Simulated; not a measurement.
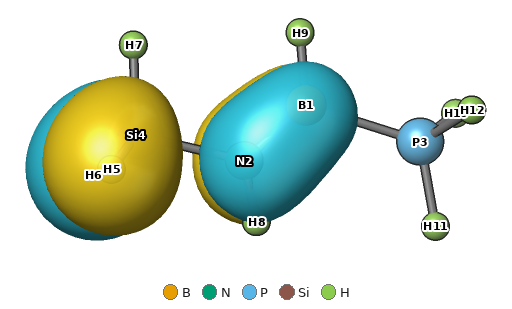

The picture shows: BH8NPSi (charge +1). The HOMO at ±0.08 Å⁻³ᐟ² (yellow and cyan are the two phases), seen across its widest extent.

Geometry: BLYP-D3(BJ)/def2-SVP.

Method: isolated molecule in a Gaussian basis; Kohn-Sham density functional theory, functional PBE0.

```xyz
12

B    -1.0127   -1.1416    1.4003
N    -0.5917    0.0663    1.9108
P    -1.9113   -1.2476   -0.3702
Si    0.2488    0.3017    3.5320
H    -0.6278    1.2096    4.3259
H     1.5666    0.9292    3.2275
H     0.3604   -1.0663    4.1049
H    -0.7382    0.9337    1.3781
H    -0.9033   -2.2231    1.9175
H    -1.2239   -2.1002   -1.2760
H    -2.0982   -0.0344   -1.0883
H    -3.2098   -1.8193   -0.2848
```

**Describe this orbital and give its energy.**

By Hirshfeld shares it lies mainly on Si4 (about 25 %), N2 (about 25 %), H6 (about 15 %), H5 (about 15 %) and B1 (about 10 %). Its energy is −12.98 eV.

The run behind this (12 atoms in its input) needed 8.4 s of wall time on 2 threads of Intel Xeon Platinum 8259CL (Skylake/Cascade Lake). The host was shared, and the program was a development build.
